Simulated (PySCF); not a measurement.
# One shape, several levels: C3H3N (Z-propargylimine)

Wanted: a comparison of 6 runs (HF/3-21G, PBE/def2-SVPD, PBE0/def2-SVPD, SVWN5/def2-SVPD, revPBE/def2-SVPD, CCSD(T)/def2-SVPD) of C3H3N (Z-propargylimine). The job is set up through a Python script.

The results are computed with PySCF 2.14.0.

1 further run of the same task is left out (set aside as unsound or not needed).

## Step 1: Starting point

C3H3N has 7 atoms, charge 0, and is taken as a singlet. SMILES: `[H]/N=C\C#C`. Geometry: relaxed at PBE0-D4/def2-TZVP.

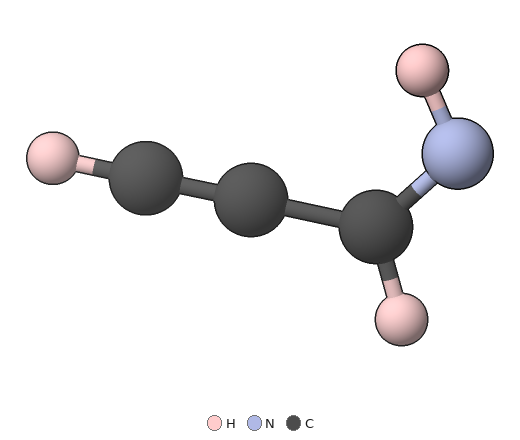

The structure, seen from a chosen angle (hydrogen pink, nitrogen light blue, carbon dark grey).

## Step 2: A single-point energy at HF/3-21G (run 1)

The input, calc.py:

```python
from pyscf import gto, scf

mol = gto.M(
    atom='''
H      0.042980    -1.921630     0.276790
N      0.571870    -1.414880     0.988450
C      0.520410    -0.165300     0.774280
C     -0.170650     0.476280    -0.301020
C     -0.748370     1.024920    -1.201350
H      1.046470     0.497080     1.464630
H     -1.262700     1.503530    -2.001770
''',
    verbose=3,
    charge=0,
    max_memory=1860,
    basis='3-21g',
)

mf = scf.RHF(mol)
mf.conv_tol = 1e-10
mf.kernel()
if not mf.converged:
    mf = mf.newton().run(mf.mo_coeff, mf.mo_occ)

e_final = mf.e_tot
print('E(%s) = %.9f' % ('HF', e_final))
```

On the command line:

```sh
$ OMP_NUM_THREADS=1 python calc.py
```

The log of the run:

```text
converged SCF energy = -168.749519277717
E(HF) = -168.749519278
```

Wall time 0.72 s (1 thread of Arm Neoverse V1, shared host); peak memory 0.1 GiB.

## Step 3: A single-point energy at PBE/def2-SVPD (run 2)

The input, start.xyz:

```xyz
7
C3H3N
H      0.042980    -1.921630     0.276790
N      0.571870    -1.414880     0.988450
C      0.520410    -0.165300     0.774280
C     -0.170650     0.476280    -0.301020
C     -0.748370     1.024920    -1.201350
H      1.046470     0.497080     1.464630
H     -1.262700     1.503530    -2.001770
```

The input, calc.py:

```python
from pyscf import gto, dft

mol = gto.M(
    atom='start.xyz',
    verbose=4,
    basis='def2-svpd',
    max_memory=1860,
)

mf = dft.RKS(mol, xc='pbe')
mf.grids.level = 5
mf.conv_tol = 1e-10
mf.kernel()
if not mf.converged:
    mf = mf.newton().run(mf.mo_coeff, mf.mo_occ)

energy = mf.e_tot
print('E(%s) = %.9f' % ('PBE', energy))
```

On the command line:

```sh
$ OMP_NUM_THREADS=1 python calc.py
```

The log of the run:

```text
PySCF version 2.14.0

[... 80 lines left out ...]
converged SCF energy = -170.444581858365
E(PBE) = -170.444581858
```

Run time: 19 s. Hardware: 1 thread of Arm Neoverse V1, shared host; peak memory 0.53 GiB.

## Step 4: The energy at PBE0/def2-SVPD (run 3)

The input, mol.xyz:

```xyz
7

H      0.042980    -1.921630     0.276790
N      0.571870    -1.414880     0.988450
C      0.520410    -0.165300     0.774280
C     -0.170650     0.476280    -0.301020
C     -0.748370     1.024920    -1.201350
H      1.046470     0.497080     1.464630
H     -1.262700     1.503530    -2.001770
```

The input, run.py:

```python
# Z-propargylimine
from pyscf import gto, dft

system = gto.M(
    atom='mol.xyz',
    max_memory=1860,
    basis='def2-svpd',
    verbose=3,
    charge=0,
)

mf = dft.RKS(system)
mf.xc = 'pbe0'
mf.conv_tol = 1e-10
mf.grids.level = 5
mf.kernel()
if not mf.converged:
    mf = mf.newton().run(mf.mo_coeff, mf.mo_occ)

e_tot = mf.e_tot
print('E(%s) = %.9f' % ('PBE0', e_tot))
```

On the command line:

```sh
$ OMP_NUM_THREADS=1 python run.py
```

The log of the run:

```text
converged SCF energy = -170.449226499356
E(PBE0) = -170.449226499
```

Run time: 20 s. Hardware: 1 thread of Arm Neoverse V1, shared host; peak memory 0.52 GiB.

Runs 4 to 5 aren't shown in full; the table further down has their settings and results.

## Step 5: A single-point energy at CCSD(T)/def2-SVPD (run 6)

The input, run.py:

```python
# Z-propargylimine
from pyscf import gto, scf, cc

mol = gto.M(
    atom='''
H      0.081220    -3.631354     0.523057
N      1.080678    -2.673736     1.867900
C      0.983432    -0.312372     1.463177
C     -0.322482     0.900039    -0.568845
C     -1.414214     1.936818    -2.270222
H      1.977542     0.939345     2.767750
H     -2.386157     2.841260    -3.782797
''',
    basis='def2-svpd',
    max_memory=1860,
    verbose=3,
    unit='bohr',
    charge=0,
)

mf = scf.RHF(mol)
mf.conv_tol = 1e-10
mf.kernel()
if not mf.converged:
    mf = mf.newton().run(mf.mo_coeff, mf.mo_occ)

mycc = cc.CCSD(mf, frozen=4)
mycc.kernel()
e_t = mycc.ccsd_t()
etot = mycc.e_tot + e_t
print('E(%s) = %.9f' % ('CCSD(T)', etot))
```

On the command line:

```sh
$ OMP_NUM_THREADS=1 python run.py
```

The log of the run:

```text
converged SCF energy = -169.583647774606
E(CCSD) = -170.1722360185557  E_corr = -0.5885882439499204
CCSD(T) correction = -0.0268774677047461
E(CCSD(T)) = -170.199113486
```

It took 55 s on 1 thread of Arm Neoverse V1, shared host; peak memory 0.73 GiB.

## Step 6: Overview of the runs

```
run              level  integration grid  frozen core orbitals  energy (Eh)  dipole moment (D) of the reference  HOMO energy (eV)  LUMO energy (eV)  wall time
  1           HF/3-21G                 –                     –  -168.749519                                2.50            -10.62              2.98     0.72 s
  2      PBE/def2-SVPD                 5                     –  -170.444582                                2.24             -6.59             -2.63       19 s
  3     PBE0/def2-SVPD                 5                     –  -170.449226                                2.29             -8.18             -1.63       20 s
  4    SVWN5/def2-SVPD                 5                     –  -169.139517                                2.31             -6.67             -2.88       13 s
  5   revPBE/def2-SVPD                 5                     –  -170.617448                                2.22             -6.55             -2.54       19 s
  6  CCSD(T)/def2-SVPD                 –                     4  -170.199113                                2.44            -10.82              2.28       55 s
```

## Step 7: Outcome

| quantity | value |
| --- | --- |
| run 6: total energy | -170.19911 Eh |
| run 6: dipole moment (Hartree–Fock density) | 2.44 D |
| run 6: HOMO energy (Hartree–Fock orbitals) | -10.82 eV |
| run 6: LUMO energy (Hartree–Fock orbitals) | 2.28 eV |
| run 6: HOMO–LUMO gap (Hartree–Fock orbitals) | 13.10 eV |
| run 6: correlation energy (4 core orbitals frozen) | -615.5 mEh |
| run 6: (T) correction | -26.88 mEh |
| run 6: T1 diagnostic | 0.013 |

**Reading.** Over runs 1, 2, 3, 4, 5 the dipole moment (its size) runs from 2.22 D (revPBE/def2-SVPD) to 2.50 D (HF/3-21G). The two ends differ in method and basis. Over runs 1, 2, 3, 4, 5 the HOMO–LUMO gap runs from 3.79 eV (SVWN5/def2-SVPD) to 13.60 eV (HF/3-21G). Totals of different functionals can't be ranked against each other. All runs together took 2.1 min, the longest 55 s.
